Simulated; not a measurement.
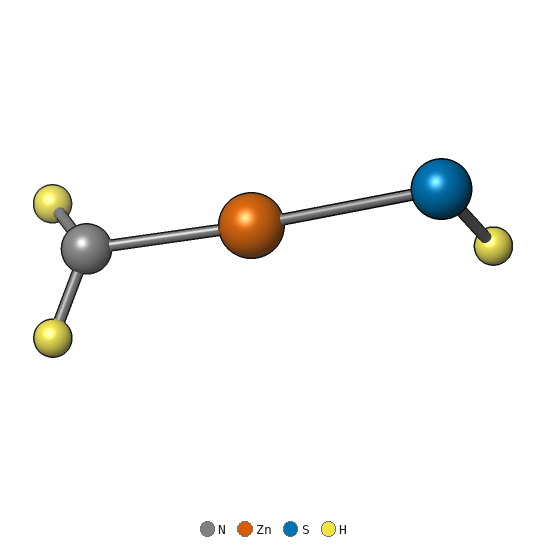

The structure as it stands in the input.

Input:

```yaml
crystal:
  periodic: [false, false, false]
  atoms:
    - {symbol: N, position_ang: [-1.099136, 0.308916, -1.008624]}
    - {symbol: Zn, position_ang: [0.039506, 0.136619, 0.393280]}
    - {symbol: S, position_ang: [1.273818, 0.052056, 2.159577]}
    - {symbol: H, position_ang: [-0.762793, 0.782923, -1.834330]}
    - {symbol: H, position_ang: [-1.618945, -0.507257, -1.297317]}
    - {symbol: H, position_ang: [2.167549, -0.773256, 1.587425]}
basis:
  gaussian: {orbitals: "6-31G*"}
hamiltonian: {xc: {name: revPBE}}
md: {timestep: 1 fs, n_steps: 50, ensemble: nvt_langevin, temperature: 500, initial_velocities: maxwell_boltzmann, friction: 0.01, seed: 435}
```

It was started with:

```sh
dft run in.yaml --threads 4 --pin off --events-out ev --progress --plain --max-ram 10444MiB
```

Result (its end):

```
mean field -60779.55397284 eV, -2233.6074106407 hartree, gradient 1.2e-5 eV, S^2 0.000000; 1 other end points of the search recorded, 0 dependent functions left out
the calculation of the forces begins
reference -60779.55402264 eV, -2233.6074124705 hartree; 28, 28 occupied and 48, 48 virtual orbitals, 912 factors
md step    50: t =    50.00 fs  T =   484.5 K  F+E_penalty+E_count = -60779.55397284 eV  E_kin = 0.375738 eV  (28 SCF iters)
Total energy: -60779.55402264 eV, -2233.6074124705 hartree
Atom 0 at    -1.275939     0.441356    -0.821439 Å, force     0.720040     1.657501     2.092333 eV/Å
Atom 1 at     0.185587     0.161990     0.332151 Å, force    -1.099895    -0.142085    -0.650565 eV/Å
Atom 2 at     1.161469     0.076647     2.239380 Å, force     0.285884     0.613953     0.319495 eV/Å
Atom 3 at    -1.381826     1.490267    -0.913550 Å, force    -0.084637    -0.921378     0.143936 eV/Å
Atom 4 at    -1.203513     0.143930    -1.761838 Å, force     0.244136    -0.767785    -1.709883 eV/Å
Atom 5 at     1.406261    -1.213012     2.527671 Å, force    -0.065528    -0.440206    -0.195315 eV/Å
Dipole moment:     0.078135    -0.088017    -0.479742 e Å
```

The run converged.

Cost: the run behind this (6 atoms in its input) needed 29 s (wall time) on 4 threads of Arm Neoverse V2. The host was shared with other jobs. The program was a development build.
